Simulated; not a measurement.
# Ge2Sb: what a guessed cell relaxes into, part 2 of 3

Where does this trial cell of Ge2Sb go when cell and atoms are let free?

DFT PBE, scalar-relativistic, plane waves, PAW. Earlier steps stand in the parts before.

## 3. Coarse relaxation

Contents of input.yaml:

```yaml
crystal:
  lattice:
    - [3.98639901, 0.0, 0.0]
    - [-1.9931995, 3.45232281, 0.0]
    - [0.0, 0.0, 4.15115843]
  atoms:
    - { symbol: Ge, position: [0.33333333, 0.66666667, 0.5] }
    - { symbol: Ge, position: [0.66666667, 0.33333333, 0.5] }
    - { symbol: Sb, position: [0.0, 0.0, 0.0] }
basis:
  ecutwfc: 420
kpoints:
  mp_grid: { grid: [6, 6, 4] }
hamiltonian:
  xc: pbe
scf:
  occupations: { method: gaussian, width: 0.1 }
  lower_state_search: "off"
output:
  forces: true
  stress: true
  eigenvalues: true
relax:
  adjacent_minimum: "off"
  f_tol: 0.04
  max_steps: 70
  cell: { stress_tol: 0.4 }
```

Started as:

```sh
$ dft run input.yaml --threads 1 --pin off --max-ram 2560MiB --backend cpu --events-out ev --progress --plain --runs-dir out
```

What it wrote:

```text
Warning: RAYON_NUM_THREADS=1 ignored (pool sized by the plan → 1); use --threads N
Engine: dft, x86_64-unknown-linux-gnu
Pseudopotentials: kind: paw
Pseudopotential: Ge, paw, valence charge 14, recommended cutoff 420 eV (normal), Ge.paw
Pseudopotential: Sb, paw, valence charge 15, recommended cutoff 420 eV (normal), Sb.paw
Functional definition: PBE
  parameter kappa = 0.804
  parameter beta = 0.06672455060314922
  exchange = pbe_x(kappa = kappa, mu = beta*pi^2/3)
  correlation = pbe_c(beta = beta)
Crystal: 3 atoms, lattice volume = 57.130 Å³
Basis set: ecut = 420 eV, 1117 PW (Γ), exchange–correlation on 54×54×60 points (8 copies of the dense FFT grid, shifted against one another)
Bands: 26, of which v1, the nominal top of the filled ones, is band 22 counted from 1 (21 counted from 0)
Symmetry: 24 space group operations
Space group: P6/mmm (ITA 191), of the structure as read, at distance tolerance 3.9e-5 Å
k-points: 21 of 144
Non-local potential: Ge, projectors of the file, l = 0: 2, l = 1: 2, l = 2: 3, l = 3: 1
Non-local potential: Sb, projectors of the file, l = 0: 2, l = 1: 2, l = 2: 2, l = 3: 2
PAW form: soft (Blöchl's): semilocal exchange-correlation on the pseudo side does not see the compensation charge
PAW one-centre angular grid: Ge, 590 points (default); XC on 64 Gauss nodes
PAW one-centre angular grid: Sb, 590 points (default); XC on 64 Gauss nodes
Initial density: superposition of atomic densities (neutral atoms: chi_scale 0, normalization atom), corrected by the library's trained network
Initial wavefunctions: pseudopotential atomic-orbital guess
Functional: x = pbe(κ = 0.804, μ = 0.2195149727645171), c = pbe(β = 0.06672455060314922)
SCF iter   1: F=—  HF=-15072.045223 eV  |F-HF|=—  |Δ(HF+E_count)|=         —  Δρ=3.43e-3  dr2=1.77e-2  ethr=1.77e-3  ⟨swp⟩=5.7  Hψ=2256  notcnv=0
preconditioner: auto → Kerker (q_TF=auto, 2.602 Å⁻¹)  [metal: Δε(μ)=0.059 eV  Ē_g=23.435 eV  σ=0.100 eV  W_gap=0.32  n_scr=20 (ndim 8)  ℏωp=32.2 eV  f_vac=0.000  D(μ)=1.72/eV (n_scr^D=8)]
SCF iter   2: F=—  HF=-15072.040743 eV  |F-HF|=—  |Δ(HF+E_count)|=   4.48e-3  Δρ=2.06e-3  dr2=6.51e-3  ethr=4.11e-5  ⟨swp⟩=1.0  Hψ=714  notcnv=0
SCF iter   3: F=—  HF=-15072.039128 eV  |F-HF|=—  |Δ(HF+E_count)|=   1.62e-3  Δρ=4.32e-4  dr2=2.05e-4  ethr=1.51e-5  ⟨swp⟩=2.0  Hψ=650  notcnv=0  defer=1
SCF iter   4: F=—  HF=-15072.039086 eV  |F-HF|=—  |Δ(HF+E_count)|=   4.13e-5  Δρ=1.55e-4  dr2=1.72e-5  ethr=4.77e-7  ⟨swp⟩=3.0  Hψ=1006  notcnv=0  defer=1
SCF iter   5: F=—  HF=-15072.039043 eV  |F-HF|=—  |Δ(HF+E_count)|=   4.37e-5  Δρ=6.54e-5  dr2=3.07e-6  ethr=4.00e-8  ⟨swp⟩=2.0  Hψ=896  notcnv=0  defer=1
SCF iter   6: F=—  HF=-15072.039040 eV  |F-HF|=—  |Δ(HF+E_count)|=   2.63e-6  Δρ=3.09e-5  dr2=6.96e-7  ethr=7.15e-9  ⟨swp⟩=2.0  Hψ=889  notcnv=0  defer=1
SCF iter   7: F=-15072.039040 eV  HF=-15072.039040 eV  |F-HF|=1.52e-8  |Δ(HF+E_count)|=   2.28e-8  Δρ=6.74e-6  dr2=3.24e-8  ethr=2.33e-10  ⟨swp⟩=4.1  Hψ=2294  notcnv=0
SCF 1 converged in 7 iterations: F = -15072.039040 eV  dr2 = 3.24e-8
relax step   1: F+E_penalty+E_count = -15072.03904002 eV  Δ(F+E_penalty+E_count) = +0.000e0 eV  max|allowed force component| = 1.388e-17 eV/Å  Δτ_max = 0.0000 Å  P = +24.218 GPa  Ω = 57.130 Å³  (7 SCF iters, dr2 threshold 1.00e-7 eV, accepted)
Crystal: 3 atoms, lattice volume = 65.641 Å³
Basis set: ecut = 420 eV, 1245 PW (Γ), exchange–correlation on 54×54×60 points (8 copies of the dense FFT grid, shifted against one another)
Initial density: handed on by an earlier stage of this run
Initial wavefunctions: those handed on with the density
iter 1 solved again at ethr=7.28e-5 eV; its pass at ethr=3.10e-3 eV (dr2=3.13e-2 eV) is discarded
SCF iter   1: F=—  HF=-15072.865926 eV  |F-HF|=—  |Δ(HF+E_count)|=         —  Δρ=5.17e-3  dr2=3.26e-2  ethr=7.28e-5  ⟨swp⟩=1.6  Hψ=2975  notcnv=0
preconditioner: auto → Kerker (q_TF=auto, 2.543 Å⁻¹)  [metal: Δε(μ)=0.017 eV  Ē_g=22.893 eV  σ=0.100 eV  W_gap=0.10  n_scr=20 (ndim 8)  ℏωp=30.1 eV  f_vac=0.000  D(μ)=2.55/eV (n_scr^D=20)]
SCF iter   2: F=—  HF=-15072.862853 eV  |F-HF|=—  |Δ(HF+E_count)|=   3.07e-3  Δρ=3.27e-3  dr2=1.21e-2  ethr=7.28e-5  ⟨swp⟩=1.0  Hψ=548  notcnv=0
SCF iter   3: F=—  HF=-15072.861165 eV  |F-HF|=—  |Δ(HF+E_count)|=   1.69e-3  Δρ=7.54e-4  dr2=3.38e-4  ethr=2.81e-5  ⟨swp⟩=2.2  Hψ=707  notcnv=0
SCF iter   4: F=—  HF=-15072.861073 eV  |F-HF|=—  |Δ(HF+E_count)|=   9.11e-5  Δρ=3.69e-4  dr2=1.15e-4  ethr=7.86e-7  ⟨swp⟩=2.0  Hψ=880  notcnv=0
SCF iter   5: F=—  HF=-15072.861107 eV  |F-HF|=—  |Δ(HF+E_count)|=   3.34e-5  Δρ=1.30e-4  dr2=1.61e-5  ethr=2.67e-7  ⟨swp⟩=2.4  Hψ=897  notcnv=0
SCF iter   6: F=—  HF=-15072.861109 eV  |F-HF|=—  |Δ(HF+E_count)|=   2.58e-6  Δρ=2.82e-5  dr2=5.57e-7  ethr=3.73e-8  ⟨swp⟩=2.0  Hψ=992  notcnv=0
SCF iter   7: F=-15072.861110 eV  HF=-15072.861109 eV  |F-HF|=4.99e-9  |Δ(HF+E_count)|=   1.60e-7  Δρ=6.39e-6  dr2=2.41e-8  ethr=6.98e-10  ⟨swp⟩=5.0  Hψ=2103  notcnv=0
SCF 2 converged in 7 iterations: F = -15072.861110 eV  dr2 = 2.41e-8
relax step   2: F+E_penalty+E_count = -15072.86110950 eV  Δ(F+E_penalty+E_count) = -8.221e-1 eV  max|allowed force component| = 8.635e-17 eV/Å  Δτ_max = 0.0000 Å  P = +8.434 GPa  Ω = 65.641 Å³  energy of the carried Pulay correction = -2.442e-3 eV  (7 SCF iters, dr2 threshold 3.00e-7 eV, accepted)
Crystal: 3 atoms, lattice volume = 70.601 Å³
Basis set: ecut = 420 eV, 1377 PW (Γ), exchange–correlation on 54×54×60 points (8 copies of the dense FFT grid, shifted against one another)
iter 1 solved again at ethr=3.02e-5 eV; its pass at ethr=3.10e-3 eV (dr2=1.30e-2 eV) is discarded
SCF iter   1: F=—  HF=-15073.158583 eV  |F-HF|=—  |Δ(HF+E_count)|=         —  Δρ=3.87e-3  dr2=1.35e-2  ethr=3.02e-5  ⟨swp⟩=1.8  Hψ=3415  notcnv=0
preconditioner: auto → Kerker (q_TF=auto, 2.512 Å⁻¹)  [metal: Δε(μ)=0.043 eV  Ē_g=19.803 eV  σ=0.100 eV  W_gap=0.24  n_scr=20 (ndim 8)  ℏωp=25.4 eV  f_vac=0.000  D(μ)=1.41/eV (n_scr^D=8)]
SCF iter   2: F=—  HF=-15073.157773 eV  |F-HF|=—  |Δ(HF+E_count)|=   8.10e-4  Δρ=2.48e-3  dr2=5.40e-3  ethr=3.02e-5  ⟨swp⟩=1.0  Hψ=546  notcnv=0
SCF iter   3: F=—  HF=-15073.157273 eV  |F-HF|=—  |Δ(HF+E_count)|=   5.00e-4  Δρ=4.77e-4  dr2=1.99e-4  ethr=1.26e-5  ⟨swp⟩=2.1  Hψ=683  notcnv=0
SCF iter   4: F=—  HF=-15073.157340 eV  |F-HF|=—  |Δ(HF+E_count)|=   6.74e-5  Δρ=2.59e-4  dr2=7.57e-5  ethr=4.63e-7  ⟨swp⟩=2.0  Hψ=863  notcnv=0
SCF iter   5: F=—  HF=-15073.157339 eV  |F-HF|=—  |Δ(HF+E_count)|=   1.54e-6  Δρ=1.25e-4  dr2=1.89e-5  ethr=1.76e-7  ⟨swp⟩=2.2  Hψ=898  notcnv=0
SCF iter   6: F=—  HF=-15073.157338 eV  |F-HF|=—  |Δ(HF+E_count)|=   4.38e-7  Δρ=3.40e-5  dr2=1.28e-6  ethr=4.40e-8  ⟨swp⟩=2.1  Hψ=925  notcnv=0
SCF iter   7: F=-15073.157338 eV  HF=-15073.157338 eV  |F-HF|=9.85e-9  |Δ(HF+E_count)|=   8.29e-9  Δρ=6.60e-6  dr2=4.99e-8  ethr=6.98e-10  ⟨swp⟩=5.6  Hψ=2357  notcnv=0
SCF 3 converged in 7 iterations: F = -15073.157338 eV  dr2 = 4.99e-8
relax step   3: F+E_penalty+E_count = -15073.15733815 eV  Δ(F+E_penalty+E_count) = -2.962e-1 eV  max|allowed force component| = 8.018e-17 eV/Å  Δτ_max = 0.0000 Å  P = +1.995 GPa  Ω = 70.601 Å³  energy of the carried Pulay correction = -3.717e-3 eV  (7 SCF iters, dr2 threshold 3.00e-7 eV, accepted)
[... from here on, the SCF cycles and remarks between the steps are left out ...]
relax step   4: F+E_penalty+E_count = -15073.26599825 eV  Δ(F+E_penalty+E_count) = -1.087e-1 eV  max|allowed force component| = 2.220e-16 eV/Å  Δτ_max = 0.0000 Å  P = -1.422 GPa  Ω = 72.070 Å³  energy of the carried Pulay correction = -4.078e-3 eV  (6 SCF iters, dr2 threshold 3.00e-7 eV, accepted)
relax step   5: F+E_penalty+E_count = -15073.30749819 eV  Δ(F+E_penalty+E_count) = -4.150e-2 eV  max|allowed force component| = 7.093e-17 eV/Å  Δτ_max = 0.0000 Å  P = -1.793 GPa  Ω = 70.453 Å³  energy of the carried Pulay correction = -3.684e-3 eV  (7 SCF iters, dr2 threshold 3.00e-7 eV, accepted)
relax step   6: F+E_penalty+E_count = -15073.33541454 eV  Δ(F+E_penalty+E_count) = -2.792e-2 eV  max|allowed force component| = 1.866e-16 eV/Å  Δτ_max = 0.0000 Å  P = +0.083 GPa  Ω = 68.098 Å³  energy of the carried Pulay correction = -3.090e-3 eV  (6 SCF iters, dr2 threshold 3.00e-7 eV, accepted)
relax step   7: F+E_penalty+E_count = -15073.36348979 eV  Δ(F+E_penalty+E_count) = -2.808e-2 eV  max|allowed force component| = 1.712e-16 eV/Å  Δτ_max = 0.0000 Å  P = +1.992 GPa  Ω = 65.058 Å³  energy of the carried Pulay correction = -2.291e-3 eV  (5 SCF iters, dr2 threshold 3.00e-7 eV, accepted)
relax step   8: F+E_penalty+E_count = -15073.30010059 eV  Δ(F+E_penalty+E_count) = +6.339e-2 eV  max|allowed force component| = 7.247e-17 eV/Å  Δτ_max = 0.0000 Å  P = -5.564 GPa  Ω = 70.533 Å³  energy of the carried Pulay correction = -3.706e-3 eV  (6 SCF iters, dr2 threshold 3.00e-7 eV, rejected (line search))
relax step   9: F+E_penalty+E_count = -15073.37699063 eV  Δ(F+E_penalty+E_count) = -1.350e-2 eV  max|allowed force component| = 4.318e-17 eV/Å  Δτ_max = 0.0000 Å  P = -0.091 GPa  Ω = 66.368 Å³  energy of the carried Pulay correction = -2.641e-3 eV  (7 SCF iters, accepted)
relax step  10: F+E_penalty+E_count = -15073.38183281 eV  Δ(F+E_penalty+E_count) = -4.842e-3 eV  max|allowed force component| = 1.110e-16 eV/Å  Δτ_max = 0.0000 Å  P = -0.418 GPa  Ω = 66.308 Å³  energy of the carried Pulay correction = -2.626e-3 eV  (5 SCF iters, dr2 threshold 3.00e-7 eV, accepted)
relax step  11: F+E_penalty+E_count = -15073.39605774 eV  Δ(F+E_penalty+E_count) = -1.422e-2 eV  max|allowed force component| = 4.934e-17 eV/Å  Δτ_max = 0.0000 Å  P = -1.808 GPa  Ω = 65.955 Å³  energy of the carried Pulay correction = -2.533e-3 eV  (6 SCF iters, dr2 threshold 3.00e-7 eV, accepted)
relax step  12: F+E_penalty+E_count = -15073.34464514 eV  Δ(F+E_penalty+E_count) = +5.141e-2 eV  max|allowed force component| = 5.243e-17 eV/Å  Δτ_max = 0.0000 Å  P = -0.779 GPa  Ω = 63.586 Å³  energy of the carried Pulay correction = -1.892e-3 eV  (5 SCF iters, dr2 threshold 3.00e-7 eV, rejected (line search))
relax step  13: F+E_penalty+E_count = -15073.37434355 eV  Δ(F+E_penalty+E_count) = +2.171e-2 eV  max|allowed force component| = 8.943e-17 eV/Å  Δτ_max = 0.0000 Å  P = +4.102 GPa  Ω = 61.768 Å³  energy of the carried Pulay correction = -1.381e-3 eV  (7 SCF iters, rejected (line search))
relax step  14: F+E_penalty+E_count = -15073.40936782 eV  Δ(F+E_penalty+E_count) = -1.331e-2 eV  max|allowed force component| = 9.252e-17 eV/Å  Δτ_max = 0.0000 Å  P = -0.427 GPa  Ω = 64.621 Å³  energy of the carried Pulay correction = -2.175e-3 eV  (7 SCF iters, accepted)
relax step  15: F+E_penalty+E_count = -15073.41091312 eV  Δ(F+E_penalty+E_count) = -1.545e-3 eV  max|allowed force component| = 9.252e-17 eV/Å  Δτ_max = 0.0000 Å  P = +0.204 GPa  Ω = 63.886 Å³  energy of the carried Pulay correction = -1.974e-3 eV  (3 SCF iters, dr2 threshold 3.00e-7 eV, accepted)
relax step  16: F+E_penalty+E_count = -15073.41138339 eV  Δ(F+E_penalty+E_count) = -4.703e-4 eV  max|allowed force component| = 1.850e-17 eV/Å  Δτ_max = 0.0000 Å  P = +0.006 GPa  Ω = 64.110 Å³  energy of the carried Pulay correction = -2.036e-3 eV  (3 SCF iters, dr2 threshold 3.00e-7 eV, accepted)
relax step  17: F+E_penalty+E_count = -15073.50770413 eV  Δ(F+E_penalty+E_count) = -9.632e-2 eV  max|allowed force component| = 4.626e-17 eV/Å  Δτ_max = 0.0000 Å  P = +2.498 GPa  Ω = 64.110 Å³  stress off target by 3.62e0 GPa  SCF on the basis re-selected at this cell (its energy is not comparable with the rows above)  (7 SCF iters)
relax step  18: F+E_penalty+E_count = -15073.52907073 eV  Δ(F+E_penalty+E_count) = -2.137e-2 eV  max|allowed force component| = 5.397e-17 eV/Å  Δτ_max = 0.0000 Å  P = +1.001 GPa  Ω = 65.371 Å³  energy of the carried Pulay correction = -3.106e-4 eV  (5 SCF iters, dr2 threshold 3.00e-7 eV, accepted)
relax step  19: F+E_penalty+E_count = -15073.53294077 eV  Δ(F+E_penalty+E_count) = -3.870e-3 eV  max|allowed force component| = 4.626e-17 eV/Å  Δτ_max = 0.0000 Å  P = -0.098 GPa  Ω = 66.419 Å³  energy of the carried Pulay correction = -6.157e-4 eV  (5 SCF iters, dr2 threshold 3.00e-7 eV, accepted)
Basis set: ecut = 420 eV, 1271 PW (Γ), exchange–correlation on 72×72×48 points (8 copies of the dense FFT grid, shifted against one another)
iter 1 solved again at ethr=1.20e-7 eV; its pass at ethr=3.10e-3 eV (dr2=5.16e-5 eV) is discarded
SCF iter   1: F=—  HF=-15073.531046 eV  |F-HF|=—  |Δ(HF+E_count)|=         —  Δρ=8.51e-4  dr2=1.02e-5  ethr=1.20e-7  ⟨swp⟩=2.9  Hψ=3454  notcnv=0
preconditioner: auto → Resta (q_TF=auto, 2.538 Å⁻¹)  ε∞=2.7  [insulator: Δε(μ)=0.229 eV  Ē_g=22.618 eV  σ=0.100 eV  W_gap=0.79  n_scr=20 (ndim 8)  ℏωp=29.9 eV  f_vac=0.000  D(μ)=0.80/eV (n_scr^D=0)  ε∞_Penn≈2.7]
SCF iter   2: F=—  HF=-15073.532811 eV  |F-HF|=—  |Δ(HF+E_count)|=   1.76e-3  Δρ=4.29e-4  dr2=2.63e-6  ethr=2.36e-8  ⟨swp⟩=1.4  Hψ=556  notcnv=0
SCF iter   3: F=—  HF=-15073.533405 eV  |F-HF|=—  |Δ(HF+E_count)|=   5.95e-4  Δρ=1.25e-5  dr2=3.91e-8  ethr=6.11e-9  ⟨swp⟩=1.0  Hψ=546  notcnv=0
SCF iter   4: F=-15073.533406 eV  HF=-15073.533406 eV  |F-HF|=2.11e-10  |Δ(HF+E_count)|=   3.13e-7  Δρ=1.41e-6  dr2=8.64e-10  ethr=4.47e-12  ⟨swp⟩=3.7  Hψ=2466  notcnv=0
SCF 20 converged in 4 iterations: F = -15073.533406 eV  dr2 = 8.64e-10
relax step  20: F+E_penalty+E_count = -15073.53340550 eV  Δ(F+E_penalty+E_count) = -4.647e-4 eV  max|allowed force component| = 3.547e-17 eV/Å  Δτ_max = 0.0000 Å  P = -0.116 GPa  Ω = 66.419 Å³  stress off target by 1.88e-1 GPa  SCF on the basis re-selected at this cell (its energy is not comparable with the rows above)  (4 SCF iters)
basis re-selected at this cell: Δ(F+E_penalty+E_count) = -4.647e-4 eV, ΔP = -0.018 GPa vs the last step (what re-selecting the basis moved, of the pressure what is left beyond the Pulay correction that the steps carried, after the strain that the cell walked since its last selection, with what the two solves' SCF thresholds leave and, on support functions, any second-order correction that the steps lacked; it is no measure of the basis error at this ecutwfc). The dense FFT grid was sized anew with the basis: this SCF ran on 36×36×24 points, the steps before it on 32×32×24, so part of this shift can come from that change (see relax.cell in the input reference). This SCF's stress stands 1.88e-1 GPa from its target on what of the cell is left free (relax.cell.stress_tol is 4.00e-1 GPa) and its largest allowed force component is 3.55e-17 eV/Å (relax.f_tol is 4.00e-2 eV/Å): within both
SCF converged after 4 iterations
Free energy (F): -15073.533406 eV
Harris-Foulkes:  -15073.533406 eV  (|F-HF|=2.11e-10)
Internal energy: -15073.529429 eV  (E = F + TS)
E sigma→0 (E₀):  -15073.531417 eV
Entropy (-TS):   -0.003976 eV (-1.325 meV/atom)
Fermi energy:    10.792506 eV
--- Per-component energies (eV) ---
  E_band       = -386.232347
  E_kinetic    = 425.981427
  E_local      = -5819.641194  (includes V_loc(G=0)·N_el)
  E_nonlocal   = 1191.278056
  E_hartree    = 2572.775924
  E_xc         = -289.312636
  E_vxc        = -224.805468  (∫ρ·V_xc dr)
  E_paw        = -8606.563199  (= ΣΔE_a)
  E_vpaw       = -1104.597673  (= ΣTr[D̂ρ^β])
  E_aug_tail   = 0.000737  (compensation charges beyond the density's cutoff)
  E_ewald      = -4548.048543
  E_smearing   = -0.003976  (= −TS)
  E_closure    = 0.000000  (closes the sum)
  Σ components = -15073.533406   (vs F -15073.533406, Δ=0.00e0)
--- Forces (eV/Å), atoms counted from 1 ---
  atom   1  Ge     0.00000000    -0.00000000    -0.00000000
  atom   2  Ge    -0.00000000     0.00000000     0.00000000
  atom   3  Sb     0.00000000    -0.00000000     0.00000000
  max |Σ_I F_I| component: 1.16e-17 eV/Å
--- Stress (GPa, compression-positive) ---
       -0.187958       0.000000       0.000000
        0.000000      -0.187958      -0.000000
        0.000000      -0.000000       0.028887
  P = ⅓ Tr σ = -0.1157 GPa (-1.157 kbar)
--- Band table (eV; the first three rows and the last of 21) ---
  k-point 0: bands = ["-18.3859", "-18.3222", "-18.3222", "-18.3074", "-18.3074", "-13.8680", "-13.8213", "-13.8213", "-13.8198", "-13.8198", "-13.7982", "-13.7819", "-13.7819", "-13.7730", "-13.7730", "-1.9796", "4.3054", "5.4308", "7.8614", "7.8614", "8.1763", "8.1763", "11.4951", "15.6069", "17.2224", "17.2742"]
  k-point 1: bands = ["-18.3422", "-18.3358", "-18.3358", "-18.3062", "-18.3062", "-13.8516", "-13.8263", "-13.8263", "-13.8206", "-13.8206", "-13.7870", "-13.7870", "-13.7802", "-13.7716", "-13.7716", "-1.1513", "4.0219", "6.0930", "8.3954", "8.7480", "8.7480", "8.7731", "8.7731", "13.4036", "13.8855", "15.6124"]
  k-point 2: bands = ["-18.3493", "-18.3493", "-18.3049", "-18.3049", "-18.2983", "-13.8353", "-13.8326", "-13.8326", "-13.8201", "-13.8201", "-13.7920", "-13.7920", "-13.7704", "-13.7704", "-13.7622", "0.8361", "1.7543", "7.1740", "9.2153", "9.5231", "9.6238", "9.6238", "10.7327", "10.7327", "11.2720", "12.2250"]
  k-point 20: bands = ["-18.3497", "-18.3497", "-18.3040", "-18.3040", "-18.2977", "-13.8651", "-13.8404", "-13.8345", "-13.8345", "-13.8130", "-13.8130", "-13.7860", "-13.7585", "-13.7585", "-13.7243", "2.7353", "3.1629", "3.1629", "5.2744", "6.8697", "6.8697", "11.9929", "13.0427", "13.0427", "13.6426", "13.6426"]
--- Relaxed structure (18 steps of the walk, 15 accepted, 2 SCFs on fresh bases) ---
  F+E_penalty+E_count = -15073.53340550 eV   max|allowed force component| = 3.547e-17 eV/Å   (the final SCF, on the basis selected at the relaxed cell)
  cell:  # Å, volume = 66.4188 Å³
    - [4.818573765774815, -3.4893707551119e-9, 1.7608622376851105e-33]
    - [-2.4092868798655234, 4.173007292914922, -7.479639948287082e-35]
    - [1.8336393594595487e-33, 9.68715133299384e-34, 3.303114370237317]
  atoms:
    - { symbol: Ge, position: [0.33333333333333326, 0.6666666666666665, 0.4999999999999999] }
    - { symbol: Ge, position: [0.6666666666666665, 0.33333333333333326, 0.4999999999999999] }
    - { symbol: Sb, position: [-1.4352653578036137e-34, -1.3607643685112614e-34, 0.0] }
```

Run time: 30 s. Hardware: 1 thread of Intel Xeon Platinum 8488C (Sapphire Rapids), shared host; peak memory 0.41 GiB.

Relaxation path:

```
step  energy from step 1 (eV/cell)  largest force component (eV/Å)  pressure (GPa)  volume (Å³)
   1                        0.0000                          0.0000           24.22        57.13
   2                       -0.8221                          0.0000            8.43        65.64
   3                       -1.1183                          0.0000            1.99        70.60
   4                       -1.2270                          0.0000           -1.42        72.07
   5                       -1.2685                          0.0000           -1.79        70.45
   6                       -1.2964                          0.0000            0.08        68.10
   7                       -1.3245                          0.0000            1.99        65.06
   8                       -1.2611                          0.0000           -5.56        70.53
   9                       -1.3380                          0.0000           -0.09        66.37
  10                       -1.3428                          0.0000           -0.42        66.31
  11                       -1.3570                          0.0000           -1.81        65.95
  12                       -1.3056                          0.0000           -0.78        63.59
  13                       -1.3353                          0.0000            4.10        61.77
  14                       -1.3703                          0.0000           -0.43        64.62
  15                       -1.3719                          0.0000            0.20        63.89
  16                       -1.3723                          0.0000            0.01        64.11
  17                       -1.4687                          0.0000            2.50        64.11
  18                       -1.4900                          0.0000            1.00        65.37
  19                       -1.4939                          0.0000           -0.10        66.42
  20                       -1.4944                          0.0000           -0.12        66.42
```

Step 1 is the start. Steps 17, 20 each repeat the geometry before them on a plane-wave basis chosen anew, so the energy can jump there without any move. Steps 8, 12, 13 were tried and not accepted.

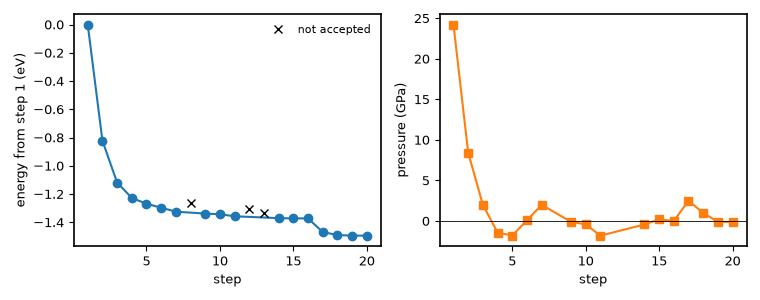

Energy and pressure along the relaxation.

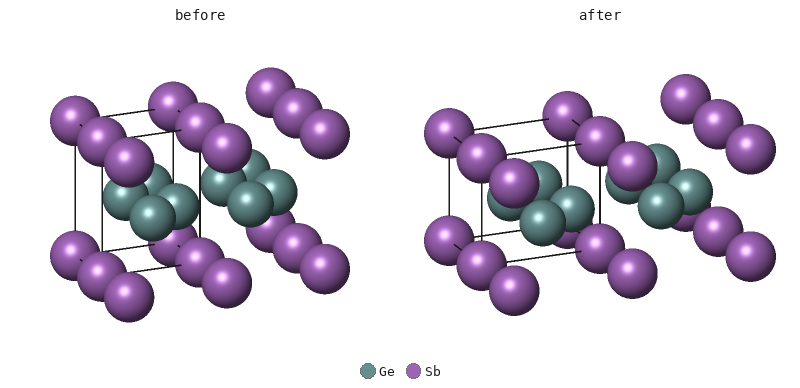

The structure before (left) and after (right) the relaxation, drawn at the same scale.

|  | before | after | change |
| --- | --- | --- | --- |
| a (Å) | 3.986 | 4.819 | +20.9 % |
| b (Å) | 3.986 | 4.819 | +20.9 % |
| c (Å) | 4.151 | 3.303 | -20.4 % |
| volume (Å³/atom) | 19.04 | 22.14 | +16.3 % |
| shortest distance (Å) | 2.302 | 2.782 | +20.9 % |
| space group (0.01 Å) | P6/mmm | P6/mmm | same |

Forces and stress were held to the start's 24 operations: a distortion of lower symmetry was not tested.

[end of part 2 of 3]
